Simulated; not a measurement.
```
Sc Sn S
1.0
     3.54856    0.00000    0.00000
    -1.77428    3.07314    0.00000
     0.00000    0.00000    7.71147
Sc Sn S
2 1 1
Direct
  0.66667 0.33333 0.29106
  0.66667 0.33333 0.70894
  0.00000 0.00000 0.00000
  0.33333 0.66667 0.50000
```

Space group P-6m2; a structure generated by program, which may or may not match a known phase; computed pressure about −6 GPa in this cell.

These are results of an electronic-structure code, DFT LDA, scalar-relativistic, plane waves, PAW, not measurements.

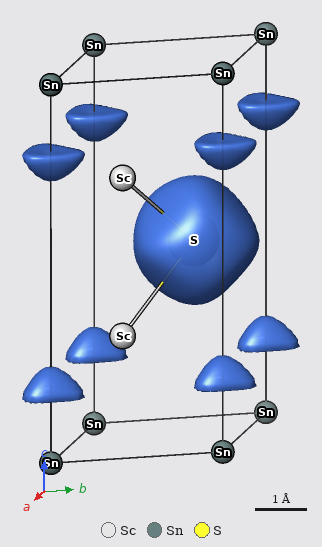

Sc2SnS. Isosurface of the ELF at 0.65 (blue), seen slightly off an axis. Core shells and regions of very low density are left out. Sticks mark near contacts.

In a PAW calculation such maps are meaningful between the atoms, not at the nuclei.

> Describe the localisation domains.

The ELF exceeds this value in one region wrapped around S (its valence shell) and two pockets between the atoms, centred on no nucleus (multi-centre or interstitial), counted in one cell of 4 atoms. Any copies at cell faces, edges or corners count once.

Values along some short contacts:
Sc–S (2.61 Å): the ELF peaks at about 0.85 in the valence shell of S, 0.8 Å from its nucleus, and is about 0.35 at the midpoint. Sc–Sn (3.04 Å): the ELF peaks at about 0.50 in the valence shell of Sn, 1.4 Å from its nucleus, and is about 0.40 at the midpoint.

The LDA single point behind this (4 atoms in its input) took 62 s (wall time) on one thread of Intel Xeon 6975P-C (Granite Rapids), with a peak memory of 0.73 GiB. The command was `dft run input.yaml --threads 1 --pin off --max-ram 3072MiB --backend cpu --events-out ev --progress --plain --runs-dir out`. The host was shared, and the program was a development build.
